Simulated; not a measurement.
Li: single-point calculation

The run: single-point calculation of Li (slab, 6 atoms in the cell). Method and program: DFT, PBEsol, all-electron LAPW, no spin polarisation.

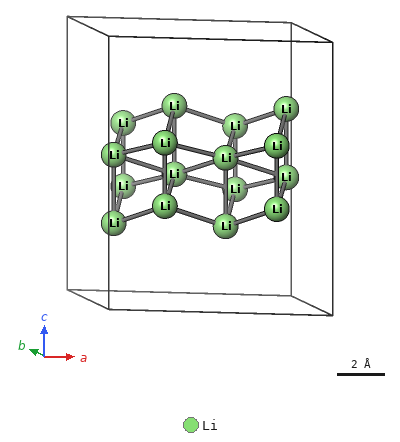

The input geometry (ball-and-stick view of the 2 × 1 repeat of the cell, with the vacuum cut short, seen slightly off an axis). Near neighbours in the crystal (not all of them lie inside the picture): Li has 4 Li at 2.99 to 3.00 Å; Li has 7 Li at 2.76 to 3.00 Å.

The input
```yaml
crystal:
  lattice:
    - [4.8503675482, 0.0, 0.0]
    - [-2.4251837741, 4.2005415145, 0.0]
    - [0.0, 0.0, 24.9504]
  atoms:
    - { symbol: Li, position: [0.1666666667, 0.3333333333, 0.4012928846] }
    - { symbol: Li, position: [0.5, 1.0, 0.4446369065] }
    - { symbol: Li, position: [0.8333333333, 0.6666666667, 0.4789469193] }
    - { symbol: Li, position: [0.1666666667, 0.3333333333, 0.5210530917] }
    - { symbol: Li, position: [0.5, 1.0, 0.5553630948] }
    - { symbol: Li, position: [0.8333333333, 0.6666666667, 0.5987071029] }
  periodic: [true, true, false]
kpoints:
  mp_grid: { grid: [3, 3, 1] }
scf:
  occupations: { method: fermi_dirac, width: 0.08 }
hamiltonian:
  xc: pbesol
  pseudopotentials: { kind: all_electron, lapw: { basis_error: 0.001 } }
output:
  forces: true
  stress: true
  eigenvalues: true
basis:
  xc_grid: 1
```

Command:
```bash
dft run input.yaml --threads 2 --pin off --max-ram 4096MiB --backend cpu --events-out ev --progress --plain --runs-dir out
```

What the program printed
```
Warning: crystal.periodic: the lattice vector that does not repeat stood 0.000° off the slab's normal, 24.950 Å along it as the deck builds it. The run solves the slab on a vector along the normal, 33.651 Å long, with every atom where it was (on the deck's vector they left 20.02 Å outside them, and the widest stretch free of ions among them is 1.08 Å). A fractional position that the run reports is one of the run's cell, which starts as this one, and not of the deck's: it goes into a deck with that cell's vectors. The slab on that cell runs as it stands in a deck that lists each atom with its symbol and moment, types crystal.periodic and leaves out crystal.checkpoint, crystal.saddle_side, crystal.structure_sha256, crystal.space_group, crystal.setting, crystal.reduce_to_primitive, crystal.supercell, crystal.defects and each atom's wyckoff. Where those keys changed the vectors of the plane, lay the indices of each lattice_plane and lattice_line anew on these rows. Along the normal they count this vector already. An outside_sphere can name other atoms there (type this run's as sites). In the order of the run's atom list the slab is: crystal.lattice: [[4.8503675482, 0.0, 0.0], [-2.4251837741, 4.2005415145, 0.0], [0.0, -0.0, 33.65112742454464]]; position: [0.1666666667, 0.3333333333, 0.2975358852500415]; position: [0.5, 1.0, 0.3296730160620382]; position: [0.8333333333, 0.6666666667, 0.35511194215105624]; position: [0.1666666667, 0.3333333333, 0.386331277853987]; position: [0.5, 1.0, 0.41177019675100596]; position: [0.8333333333, 0.6666666667, 0.44390731733108624];
crystal.periodic: the lattice vector that does not repeat stood 0.000° off the slab's normal, 24.950 Å along it as the deck builds it. The run solves the slab on a vector along the normal, 33.651 Å long, with every atom where it was (on the deck's vector they left 20.02 Å outside them, and the widest stretch free of ions among them is 1.08 Å). A fractional position that the run reports is one of the run's cell, which starts as this one, and not of the deck's: it goes into a deck with that cell's vectors. The slab on that cell runs as it stands in a deck that lists each atom with its symbol and moment, types crystal.periodic and leaves out crystal.checkpoint, crystal.saddle_side, crystal.structure_sha256, crystal.space_group, crystal.setting, crystal.reduce_to_primitive, crystal.supercell, crystal.defects and each atom's wyckoff. Where those keys changed the vectors of the plane, lay the indices of each lattice_plane and lattice_line anew on these rows. Along the normal they count this vector already. An outside_sphere can name other atoms there (type this run's as sites). In the order of the run's atom list the slab is: crystal.lattice: [[4.8503675482, 0.0, 0.0], [-2.4251837741, 4.2005415145, 0.0], [0.0, -0.0, 33.65112742454464]]; position: [0.1666666667, 0.3333333333, 0.2975358852500415]; position: [0.5, 1.0, 0.3296730160620382]; position: [0.8333333333, 0.6666666667, 0.35511194215105624]; position: [0.1666666667, 0.3333333333, 0.386331277853987]; position: [0.5, 1.0, 0.41177019675100596]; position: [0.8333333333, 0.6666666667, 0.44390731733108624];
LAPW: plane waves up to 4.837 Å⁻¹, error target 1.0e-3 eV per atom; small_component_spin mean_spin; Li in spheres of 1.381 Å, 3 of its electrons in bands, Dirac shells [] (how accurate: hamiltonian.pseudopotentials.lapw.basis_error, Limitations)
Engine: dft, aarch64-unknown-linux-gnu
Pseudopotentials: kind: all_electron
Pseudopotential: Li, LAPW, valence charge 3, lapw/all_electron/scalar/gaussian/Li, Koelling and Harmon's equation, gaussian nucleus
Functional definition: PBEsol
  exchange = pbesol_x
  correlation = pbesol_c
Crystal: 6 atoms, lattice volume = 685.614 Å³
Basis set: ecut = 89.12794428524508 eV, 1311 PW (Γ), exchange–correlation at level 1
Bands: 15, of which v1, the nominal top of the filled ones, is band 9 counted from 1 (8 counted from 0)
Symmetry: 12 space group operations
Space group: P-3m1 (ITA 164), of the structure as read, at distance tolerance 8.8e-5 Å
k-points: 3 of 9
Non-local potential: Li, projectors of the file, none
Initial density: superposition of atomic densities (neutral atoms: chi_scale 0, normalization atom)
Initial wavefunctions: plane waves of lowest kinetic energy (no species holds an atomic orbital)
Functional: x = pbesol(κ = 0.804, μ = 0.12345679012345678), c = pbesol(β = 0.046)
iter 1 solved again at ethr=4.05e-2 eV; its pass at ethr=1.00e-1 eV (dr2=7.29e0 eV) is discarded
SCF iter   1: F=—  HF=-1218.593792 eV  |F-HF|=—  |Δ(HF+E_count)|=         —  Δρ=8.14e-3  dr2=7.35e0  ethr=4.05e-2  ⟨swp⟩=2.0  Hψ=375  notcnv=0
preconditioner: auto → LDOS  [insulator: Δε(μ)=1.044 eV  Ē_g=3.788 eV  σ=0.080 eV  W_gap=0.87  n_scr=14 (ndim 8)  ℏωp=3.5 eV  f_vac=0.681  D(μ)=2.45/eV (n_scr^D=8)  ε∞_Penn≈1.8  β→1.0]
SCF iter   2: F=—  HF=-1216.967674 eV  |F-HF|=—  |Δ(HF+E_count)|=    1.63e0  Δρ=5.87e-3  dr2=3.37e0  ethr=4.05e-2  ⟨swp⟩=4.3  Hψ=158  notcnv=0  defer=4
SCF iter   3: F=—  HF=-1216.724403 eV  |F-HF|=—  |Δ(HF+E_count)|=   2.43e-1  Δρ=1.84e-3  dr2=3.47e-1  ethr=1.87e-2  ⟨swp⟩=3.7  Hψ=154  notcnv=0
iter 4 solved again at ethr=1.79e-4 eV; its pass at ethr=1.93e-3 eV (dr2=3.22e-2 eV) is discarded
SCF iter   4: F=—  HF=-1216.658869 eV  |F-HF|=—  |Δ(HF+E_count)|=         —  Δρ=5.35e-4  dr2=3.24e-2  ethr=1.79e-4  ⟨swp⟩=2.0  Hψ=248  notcnv=0
the basis was enlarged: its passes take 508.4 KiB over the memory plan, 2 of 2 planned eigensolver slots
SCF iter   5: F=—  HF=-1216.655496 eV  |F-HF|=—  |Δ(HF+E_count)|=   3.37e-3  Δρ=3.05e-4  dr2=1.30e-2  ethr=1.79e-4  ⟨swp⟩=2.3  Hψ=113  notcnv=0  defer=1
SCF iter   6: F=—  HF=-1216.653554 eV  |F-HF|=—  |Δ(HF+E_count)|=   1.94e-3  Δρ=1.11e-4  dr2=2.00e-3  ethr=7.24e-5  ⟨swp⟩=3.0  Hψ=129  notcnv=0
SCF iter   7: F=—  HF=-1216.653228 eV  |F-HF|=—  |Δ(HF+E_count)|=   3.26e-4  Δρ=3.21e-5  dr2=1.66e-4  ethr=1.11e-5  ⟨swp⟩=3.0  Hψ=121  notcnv=0
SCF iter   8: F=—  HF=-1216.653201 eV  |F-HF|=—  |Δ(HF+E_count)|=   2.66e-5  Δρ=4.89e-6  dr2=2.68e-6  ethr=9.25e-7  ⟨swp⟩=3.0  Hψ=121  notcnv=0
SCF iter   9: F=—  HF=-1216.653201 eV  |F-HF|=—  |Δ(HF+E_count)|=   8.56e-8  Δρ=1.28e-6  dr2=3.84e-7  ethr=1.49e-8  ⟨swp⟩=3.0  Hψ=119  notcnv=0
SCF iter  10: F=—  HF=-1216.653201 eV  |F-HF|=—  |Δ(HF+E_count)|=   6.65e-8  Δρ=9.30e-7  dr2=2.84e-7  ethr=2.13e-9  ⟨swp⟩=3.0  Hψ=115  notcnv=0
SCF iter  11: F=—  HF=-1216.653201 eV  |F-HF|=—  |Δ(HF+E_count)|=   3.83e-8  Δρ=8.47e-7  dr2=1.89e-7  ethr=1.58e-9  ⟨swp⟩=2.0  Hψ=106  notcnv=0
SCF iter  12: F=-1216.653201 eV  HF=-1216.653201 eV  |F-HF|=1.49e-8  |Δ(HF+E_count)|=   6.81e-8  Δρ=3.60e-7  dr2=8.65e-9  ethr=1.05e-9  ⟨swp⟩=2.0  Hψ=106  notcnv=0
SCF 1 converged in 12 iterations: F = -1216.653201 eV  dr2 = 8.65e-9
```

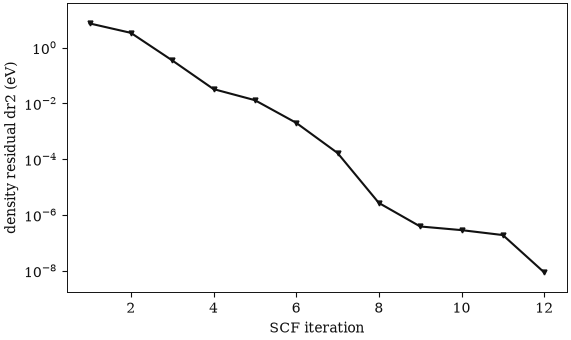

Convergence of the self-consistent field: density residual dr2 against the SCF iteration. The residual falls at every step.

```
SCF converged after 12 iterations
Free energy (F): -1216.653201 eV
Harris-Foulkes:  -1216.653201 eV  (|F-HF|=1.49e-8)
Internal energy: -1216.616200 eV  (E = F + TS)
E sigma→0 (E₀):  -1216.634700 eV
Entropy (-TS):   -0.037002 eV (-6.167 meV/atom)
Fermi energy:    -2.724887 eV
--- Per-component energies (eV) ---
  E_band       = -613.104610
  E_kinetic    = 1204.447103
  E_xc         = -291.222391
  E_electrostatic = -2129.840911  (all electrons and nuclei)
  E_smearing   = -0.037002  (= −TS)
  E_closure    = 0.000000  (closes the sum)
  E_atoms      = -1206.196132  (free atoms, spherical and without spin; not in F)
  Σ components = -1216.653201   (vs F -1216.653201, Δ=0.00e0)
  Basis errors (estimates in eV, not in F): energy 5.0e-4 per atom: plane waves 4.8e-4 (2.7e-4 summed), levels above the bands 1.3e-18, relativity 3.0e-9, radial functions 2.7e-5, core shells 0.0e0; eigenvalues (radial functions only) 7.4e-7; not estimated: angular momenta, meshes, grids; target (lapw.basis_error) 1.0e-3; muffin-tin radii Li 1.381 Å
--- Forces (eV/Å), atoms counted from 1 ---
  atom   1  Li     0.00000000    -0.00000000     0.14336588
  atom   2  Li     0.00000000     0.00000000     0.17969289
  atom   3  Li    -0.00000000    -0.00000000     0.07486075
  atom   4  Li     0.00000000     0.00000000    -0.07486075
  atom   5  Li     0.00000000    -0.00000000    -0.17969289
  atom   6  Li     0.00000000     0.00000000    -0.14336588
  max |Σ_I F_I| component: 2.31e-18 eV/Å
--- 2D stress c σ (N/m, compression-positive) ---
        0.024043       0.000000       0.000000
        0.000000       0.024043       0.000000
        0.000000       0.000000       0.000000
  P = ½ c Tr σ = 0.0240 N/m
--- Band table (eV) ---
  k-point 0: bands = ["-49.9357", "-49.9356", "-48.9412", "-48.9320", "-48.4530", "-48.4410", "-5.7984", "-4.6001", "-3.1320", "-1.6295", "-0.3919", "0.0246", "0.0246", "0.0554", "0.2512"]
  k-point 1: bands = ["-49.9356", "-49.9356", "-48.9411", "-48.9319", "-48.4506", "-48.4436", "-5.0928", "-3.8544", "-2.9855", "-2.4026", "-1.6886", "-1.5481", "-0.7889", "-0.0218", "0.0893"]
  k-point 2: bands = ["-49.9356", "-49.9356", "-48.9411", "-48.9319", "-48.4471", "-48.4471", "-3.7197", "-3.7197", "-3.6740", "-2.4467", "-2.4467", "-2.2171", "-1.1798", "-0.4116", "-0.4116"]
  the weakly bound empty levels are not read free of the cell's end (augmented_plane_waves)
```

Key numbers

```csv
quantity,value
outcome,converged
electrons in bands (core shells apart),18
free energy,−1216.6532 eV
Fermi energy,−2.725 eV
largest force (length of the vector),0.180 eV/Å
hardware,"2 threads of Arm Neoverse N1, 60 GiB of memory available, shared host"
wall time,3.3 s (CPU time 5.9 s)
peak memory,0.25 GiB
```

Notes

Settings chosen away from the usual ones: basis.xc_grid = 1, kpoints.mp_grid.grid = [3, 3, 1]. These settings are looser than, or depart from, a standard set-up, so the numbers are not reference values for this system.
